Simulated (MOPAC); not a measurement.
# C2H4O2Se (SMILES O=C[Se]CO) at PM7-HH

Aim: the vertical ionisation energy of C2H4O2Se at PM7-HH, from 2 runs. 

The calculation is run with MOPAC 23.2.5.

4 further runs of the same task are left out: 4 set aside as unsound or not needed.

### Step 1. The structure to begin with

C2H4O2Se: 9 atoms, total charge 0, spin state singlet. As SMILES, `O=C[Se]CO`. Geometry: optimised at PM7-HH. This is a higher conformer, about 19 kJ/mol above the lowest found by a separate search.

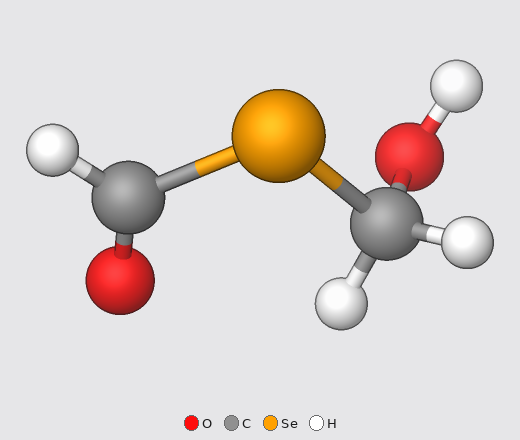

Viewed from a chosen angle; oxygen red, carbon grey, selenium orange, hydrogen white.

### Step 2. Vibrational wavenumbers at PM7-HH

Input file job.mop:

```
PM7-HH THERMO(200,600,200) FORCE AUX(PRECISION=9) THREADS=1
C2H4O2Se

O     -1.412733 1    -1.097509 1     1.227636 1
C     -1.823628 1    -0.476184 1     0.293887 1
Se    -0.755385 1     0.823447 1    -0.663765 1
C      1.013679 1     0.439535 1     0.111408 1
O      1.675744 1    -0.490991 1    -0.679910 1
H     -2.837142 1    -0.564097 1    -0.094337 1
H      1.551174 1     1.396489 1     0.176636 1
H      0.887776 1    -0.078742 1     1.083437 1
H      1.922215 1    -0.118610 1    -1.554166 1
```

The run is started by

```
$ mopac job.mop
```

job.out:

```text
MOPAC v23.2.5
PM7-HH CALCULATION RESULTS

 *  PM7        - The PM7 Hamiltonian to be used
 *  FORCE      - FORCE CALCULATION SPECIFIED
 *  THREADS=1  - MULTI-THREADING NOT USED
 *  AUX        - OUTPUT AUXILIARY INFORMATION
 *  THERMO     - THERMODYNAMIC QUANTITIES TO BE CALCULATED
PM7-HH THERMO(200,600,200) FORCE AUX(PRECISION=9) THREADS=1
 C2H4O2Se

   ATOM   CHEMICAL          X               Y               Z
  NUMBER   SYMBOL      (ANGSTROMS)     (ANGSTROMS)     (ANGSTROMS)

     1       O         -1.41273300  *  -1.09750900  *   1.22763600  *
     2       C         -1.82362800  *  -0.47618400  *   0.29388700  *
     3      Se         -0.75538500  *   0.82344700  *  -0.66376500  *
[... 5 lines of this table left out ...]
     9       H          1.92221500  *  -0.11861000  *  -1.55416600  *

          CARTESIAN COORDINATES

    NO.       ATOM           X           Y           Z

     1         O         -1.4127     -1.0975      1.2276
     2         C         -1.8236     -0.4762      0.2939
     3        Se         -0.7554      0.8234     -0.6638
[... 5 lines of this table left out ...]
     9         H          1.9222     -0.1186     -1.5542

           Empirical Formula: C2 H4 O2 Se  =     9 atoms

      MOLECULAR POINT GROUP   :   C1

      RHF CALCULATION, NO. OF DOUBLY OCCUPIED LEVELS = 15

          HEAT OF FORMATION =     -72.784419 KCALS/MOLE

          CARTESIAN COORDINATE DERIVATIVES

   NUMBER  ATOM         X            Y            Z

     1       O      0.018538    -0.002613    -0.002368
     2       C     -0.008121    -0.004878     0.009327
     3      Se     -0.005196    -0.003319    -0.000094
[... 5 lines of this table left out ...]
     9       H      0.002504    -0.002485    -0.006737

 DIPOLE           X         Y         Z       TOTAL
 POINT-CHG.     3.501     0.683    -1.310     3.800
 HYBRID        -0.956    -0.028     0.447     1.056
 SUM            2.545     0.655    -0.863     2.766

          GRADIENT NORM =   0.03943

          MOLECULAR WEIGHT =  139.01

          ROTATIONAL CONSTANTS IN CM(-1)

          A =    0.13849122   B =    0.09137529   C =    0.06031213

           PRINCIPAL MOMENTS OF INERTIA IN UNITS OF 10**(-40)*GRAM-CM**2

          A =      202.1265   B =      306.3493   C =      464.1314

          ORIENTATION OF MOLECULE IN FORCE CALCULATION

    NO.       ATOM         X         Y         Z

     1          O      -1.5713   -1.6052   -0.2446
     2          C      -0.3768   -1.6052   -0.2446
     3         Se       0.6804    0.0164   -0.2446
[... 5 lines of this table left out ...]
     9          H      -0.0347    2.0173    1.8375

    FIRST DERIVATIVES WILL BE USED IN THE CALCULATION OF SECOND DERIVATIVES

          ESTIMATED TIME TO COMPLETE CALCULATION =        0.42 SECONDS

    FOR POINT-GROUP C1   THERE ARE   1 UNIQUE SYMMETRY FUNCTIONS.

 STEP:   1 TIME =     0.01 SECS, INTEGRAL =      0.01 TIME LEFT: 172799.98
 STEP:   2 TIME =     0.00 SECS, INTEGRAL =      0.01 TIME LEFT: 172799.98
 STEP:   3 TIME =     0.01 SECS, INTEGRAL =      0.02 TIME LEFT: 172799.98
 STEP:   4 TIME =     0.00 SECS, INTEGRAL =      0.02 TIME LEFT: 172799.98
 STEP:   5 TIME =     0.01 SECS, INTEGRAL =      0.02 TIME LEFT: 172799.97
 STEP:   6 TIME =     0.00 SECS, INTEGRAL =      0.02 TIME LEFT: 172799.97
 STEP:   7 TIME =     0.01 SECS, INTEGRAL =      0.03 TIME LEFT: 172799.96
 STEP:   8 TIME =     0.00 SECS, INTEGRAL =      0.03 TIME LEFT: 172799.96
 STEP:   9 TIME =     0.01 SECS, INTEGRAL =      0.04 TIME LEFT: 172799.95
 STEP:  10 TIME =     0.00 SECS, INTEGRAL =      0.04 TIME LEFT: 172799.95
 STEP:  11 TIME =     0.01 SECS, INTEGRAL =      0.05 TIME LEFT: 172799.95
 STEP:  12 TIME =     0.00 SECS, INTEGRAL =      0.05 TIME LEFT: 172799.95
 STEP:  13 TIME =     0.00 SECS, INTEGRAL =      0.05 TIME LEFT: 172799.95
 STEP:  14 TIME =     0.00 SECS, INTEGRAL =      0.05 TIME LEFT: 172799.95
 STEP:  15 TIME =     0.00 SECS, INTEGRAL =      0.05 TIME LEFT: 172799.95
 STEP:  16 TIME =     0.00 SECS, INTEGRAL =      0.05 TIME LEFT: 172799.95
 STEP:  17 TIME =     0.00 SECS, INTEGRAL =      0.05 TIME LEFT: 172799.95
 STEP:  18 TIME =     0.00 SECS, INTEGRAL =      0.05 TIME LEFT: 172799.95
 STEP:  19 TIME =     0.00 SECS, INTEGRAL =      0.05 TIME LEFT: 172799.95
 STEP:  20 TIME =     0.00 SECS, INTEGRAL =      0.05 TIME LEFT: 172799.95
 STEP:  21 TIME =     0.00 SECS, INTEGRAL =      0.05 TIME LEFT: 172799.95
 STEP:  22 TIME =     0.00 SECS, INTEGRAL =      0.05 TIME LEFT: 172799.95
 STEP:  23 TIME =     0.01 SECS, INTEGRAL =      0.05 TIME LEFT: 172799.94
 STEP:  24 TIME =     0.00 SECS, INTEGRAL =      0.05 TIME LEFT: 172799.94
 STEP:  25 TIME =     0.00 SECS, INTEGRAL =      0.05 TIME LEFT: 172799.94
 STEP:  26 TIME =     0.00 SECS, INTEGRAL =      0.05 TIME LEFT: 172799.94
 STEP:  27 TIME =     0.01 SECS, INTEGRAL =      0.06 TIME LEFT: 172799.93

(To convert to Hartree/Bohr^2, multiply by (10^(-21) x N x a0^2)/(4.184 x 627.51) =  0.0642)

           FORCE MATRIX IN MILLIDYNES/ANGSTROM

                  O  1       C  2      Se  3       C  4       O  5       H  6
 ------------------------------------------------------------------------------
     O    1  14.466435
     C    2  13.123635  15.502101
    Se    3   0.992271   1.425209   3.984327
     C    4   0.078234   0.328413   1.598669  10.414463
[... 4 lines of this table left out ...]
     H    9   0.010020   0.016720   0.037738   1.042885   3.982380   0.003370

                  H  7       H  8       H  9
 ------------------------------------------
     H    7   4.115723
     H    8   0.554660   4.084551
     H    9   0.082883   0.116248   4.541153

          HEAT OF FORMATION =     -72.784419 KCALS/MOLE

[... 34 lines left out ...]
           MASS-WEIGHTED COORDINATE ANALYSIS (NORMAL COORDINATES)
[... 35 lines left out ...]
 TRANSITION DIPOLE   0.2401         Se3 -- O 5         +24.0% (748.7%)      2.3%
[... 7 lines left out ...]
 TRANSITION DIPOLE   0.5002         C 2 -- Se3         +30.3% (230.0%)      0.2%
[... 7 lines left out ...]
 TRANSITION DIPOLE   0.3017         C 4 -- O 5         +22.8% (363.7%)      0.1%
[... 7 lines left out ...]
 TRANSITION DIPOLE   1.2152         Se3 -- C 4         +17.5% (149.7%)     21.5%
[... 7 lines left out ...]
 TRANSITION DIPOLE   0.9451         C 4 -- O 5         +15.1% ( 82.1%)      0.2%
[... 7 lines left out ...]
 TRANSITION DIPOLE   0.5219         C 2 -- Se3         +28.8% (178.4%)     47.0%
[... 7 lines left out ...]
 TRANSITION DIPOLE   1.5727         O 1 -- C 2         +36.4% (119.4%)      0.0%
[... 7 lines left out ...]
 TRANSITION DIPOLE   0.8041         C 4 -- O 5         +26.2% (109.7%)      0.0%
[... 7 lines left out ...]
 TRANSITION DIPOLE   0.3745         C 4 -- H 8         +34.7% ( 92.7%)     12.9%
[... 5 lines left out ...]
 VIBRATION         10   10A          ATOM PAIR     ENERGY CONTRIBUTION    RADIAL
 FREQUENCY           838.37         C 2 -- H 6         +79.0% ( 96.3%)      0.0%
 TRANSITION DIPOLE   0.1343         O 1 -- C 2         +11.3% ( 36.3%)      0.0%
 TRAVEL (Ang.)       0.2186         C 2 -- Se3          +9.3% ( 33.0%)      0.1%
 REDUCED MASS        1.6825         O 1 -- Se3          +0.1% (  4.2%)      1.7%
 EFFECTIVE MASS      3.7231
 FORCE CONSTANT      0.6968

 VIBRATION         11   11A          ATOM PAIR     ENERGY CONTRIBUTION    RADIAL
 FREQUENCY          1044.40         C 4 -- H 8         +34.9% ( 72.8%)     10.0%
 TRANSITION DIPOLE   0.7329         C 4 -- H 7         +23.9% ( 60.2%)      0.8%
 TRAVEL (Ang.)       0.3661         O 5 -- H 9         +20.7% ( 56.1%)      1.2%
 REDUCED MASS        0.4817         C 4 -- O 5         +12.2% ( 43.0%)     86.0%
 EFFECTIVE MASS      3.3473
 FORCE CONSTANT      0.3096

 VIBRATION         12   12A          ATOM PAIR     ENERGY CONTRIBUTION    RADIAL
 FREQUENCY          1150.81         C 2 -- H 6         +77.8% ( 93.1%)      1.7%
 TRANSITION DIPOLE   1.1329         C 4 -- H 8          +5.0% ( 23.5%)      0.0%
 TRAVEL (Ang.)       0.2776         C 2 -- Se3          +4.9% ( 23.3%)    100.0%
 REDUCED MASS        0.7603         O 1 -- C 2          +4.0% ( 21.0%)      1.6%
 EFFECTIVE MASS      2.3491
 FORCE CONSTANT      0.5933

 VIBRATION         13   13A          ATOM PAIR     ENERGY CONTRIBUTION    RADIAL
 FREQUENCY          1174.53         C 4 -- O 5         +34.7% ( 83.9%)     94.7%
 TRANSITION DIPOLE   1.3067         C 4 -- H 8         +16.7% ( 58.3%)      0.0%
 TRAVEL (Ang.)       0.1286         C 4 -- H 7         +16.2% ( 57.4%)     41.0%
 REDUCED MASS        3.4719         Se3 -- C 4         +12.3% ( 50.1%)     16.5%
 EFFECTIVE MASS     10.0384
 FORCE CONSTANT      2.8220

 VIBRATION         14   14A          ATOM PAIR     ENERGY CONTRIBUTION    RADIAL
 FREQUENCY          1188.75         C 4 -- H 7         +49.2% ( 70.3%)      2.5%
 TRANSITION DIPOLE   0.1152         C 4 -- H 8         +34.2% ( 58.6%)      0.1%
 TRAVEL (Ang.)       0.3399         O 5 -- H 9          +4.7% ( 21.8%)      1.1%
 REDUCED MASS        0.4910         C 4 -- O 5          +4.5% ( 21.1%)      0.3%
 EFFECTIVE MASS      1.9995
 FORCE CONSTANT      0.4088

 VIBRATION         15   15A          ATOM PAIR     ENERGY CONTRIBUTION    RADIAL
 FREQUENCY          1348.60         O 5 -- H 9         +28.8% ( 60.4%)     20.4%
 TRANSITION DIPOLE   0.3646         C 4 -- H 7         +26.8% ( 58.3%)      1.1%
 TRAVEL (Ang.)       0.2267         C 4 -- O 5         +16.0% ( 45.0%)     60.9%
 REDUCED MASS        0.9727         C 4 -- H 8         +15.9% ( 44.8%)     18.2%
 EFFECTIVE MASS      3.9601         Se3 -- C 4         +10.6% ( 36.7%)      0.1%
 FORCE CONSTANT      1.0424

 VIBRATION         16   16A          ATOM PAIR     ENERGY CONTRIBUTION    RADIAL
 FREQUENCY          1391.36         C 4 -- H 8         +41.0% ( 57.1%)      0.4%
 TRANSITION DIPOLE   0.2325         O 5 -- H 9         +33.9% ( 51.9%)     10.9%
 TRAVEL (Ang.)       0.3739         C 4 -- H 7         +18.9% ( 38.8%)      7.0%
 REDUCED MASS        0.3466         C 4 -- O 5          +3.1% ( 15.7%)      5.7%
 EFFECTIVE MASS      1.5630
 FORCE CONSTANT      0.3953

 VIBRATION         17   17A          ATOM PAIR     ENERGY CONTRIBUTION    RADIAL
 FREQUENCY          1834.41         O 1 -- C 2         +54.0% ( 99.8%)    100.0%
 TRANSITION DIPOLE   4.9585         C 2 -- Se3         +17.9% ( 57.5%)     29.6%
 TRAVEL (Ang.)       0.0747         C 2 -- H 6         +17.2% ( 56.3%)     18.9%
 REDUCED MASS        6.5910         O 1 -- Se3         +10.9% ( 44.9%)     64.8%
 EFFECTIVE MASS     13.5523
 FORCE CONSTANT     13.0676

 VIBRATION         18   18A          ATOM PAIR     ENERGY CONTRIBUTION    RADIAL
 FREQUENCY          2609.56         C 4 -- H 8         +53.5% ( 76.6%)     98.5%
 TRANSITION DIPOLE   0.5999         C 4 -- H 7         +43.6% ( 69.2%)     97.5%
 TRAVEL (Ang.)       0.2249         C 4 -- O 5          +1.1% ( 10.8%)      0.5%
 REDUCED MASS        0.5111         Se3 -- C 4          +1.1% ( 10.8%)      0.2%
 EFFECTIVE MASS      1.5173
 FORCE CONSTANT      2.0505

 VIBRATION         19   19A          ATOM PAIR     ENERGY CONTRIBUTION    RADIAL
 FREQUENCY          2621.42         C 2 -- H 6         +96.9% ( 99.9%)     99.7%
 TRANSITION DIPOLE   0.4303         O 1 -- C 2          +1.5% ( 12.3%)     47.9%
 TRAVEL (Ang.)       0.1666         C 2 -- Se3          +1.4% ( 12.1%)      7.0%
 REDUCED MASS        0.9269         C 4 -- H 7          +0.1% (  3.3%)     99.1%
 EFFECTIVE MASS      1.4560
 FORCE CONSTANT      3.7527

 VIBRATION         20   20A          ATOM PAIR     ENERGY CONTRIBUTION    RADIAL
 FREQUENCY          2726.83         C 4 -- H 7         +55.4% ( 72.1%)     98.5%
 TRANSITION DIPOLE   0.6500         C 4 -- H 8         +43.9% ( 64.3%)     97.2%
 TRAVEL (Ang.)       0.2248         Se3 -- C 4          +0.3% (  5.7%)     30.3%
 REDUCED MASS        0.4894         C 4 -- O 5          +0.3% (  5.4%)     24.1%
 EFFECTIVE MASS      1.1771
 FORCE CONSTANT      2.1439

 VIBRATION         21   21A          ATOM PAIR     ENERGY CONTRIBUTION    RADIAL
 FREQUENCY          2807.46         O 5 -- H 9         +98.7% ( 99.5%)     99.0%
 TRANSITION DIPOLE   1.2269         Se3 -- O 5          +0.4% (  6.1%)      0.8%
 TRAVEL (Ang.)       0.1601         C 4 -- O 5          +0.3% (  5.9%)     14.8%
 REDUCED MASS        0.9367         C 4 -- H 7          +0.3% (  5.9%)     70.5%
 EFFECTIVE MASS      1.3350
 FORCE CONSTANT      4.3497

      SYMMETRY NUMBER FOR POINT-GROUP C1  =  1

          SYSTEM IS A GROUND STATE

 C2H4O2Se

          MOLECULE IS NOT LINEAR

          THERE ARE 21 GENUINE VIBRATIONS IN THIS SYSTEM
          THIS THERMODYNAMICS CALCULATION IS LIMITED TO
          MOLECULES WHICH HAVE NO INTERNAL ROTATIONS

                    CALCULATED THERMODYNAMIC PROPERTIES
                                          *
   TEMP. (K)   PARTITION FUNCTION   H.O.F.    ENTHALPY  HEAT CAPACITY ENTROPY
                                   KCAL/MOL   CAL/MOLE    CAL/K/MOL  CAL/K/MOL

 298.00  VIB.     0.5008D+02                  2539.9316    15.5510    16.3006
         ROT.     0.1912D+06                   888.2803     2.9808    27.1478
         INT.     0.9578D+07                  3428.2119    18.5318    43.4483
[... 19 lines of this table left out ...]
         TOT.                      -64.117   13576.0692    33.0835   103.8393

   *: NOTE: HEATS OF FORMATION ARE RELATIVE TO THE
            ELEMENTS IN THEIR STANDARD STATE AT 298K
              (=  Standard Enthalpy of Formation).

            Hvib:  Zero-point energy is not included.
                   frequencies of less than zero cm-1 are not included.
            Hrot = (3/2)RT
            Htra = (3/2)RT + pV = (5/2)RT

            Heat capacity is Cp, not Cv

           FORCE CONSTANT IN CARTESIAN COORDINATES (Millidynes/A)

    ATOM   CHEMICAL       X               Y               Z
   NUMBER   SYMBOL  FORCE CONSTANT  FORCE CONSTANT  FORCE CONSTANT

      1       O       14.441628        0.791034        0.269911
      2       C       14.648164        4.501281        1.655825
      3      Se        2.734414        2.794111        0.388049
[... 5 lines of this table left out ...]
      9       H        2.746278        1.003991        1.630733

 *                    *
 * JOB ENDED NORMALLY *
 *                    *

 TOTAL JOB TIME:             0.14 SECONDS

 == MOPAC DONE ==
```

Wall time 0.16 s (1 thread of Intel Xeon Platinum 8488C (Sapphire Rapids), shared host).

(Continued in part 2 of 2.)
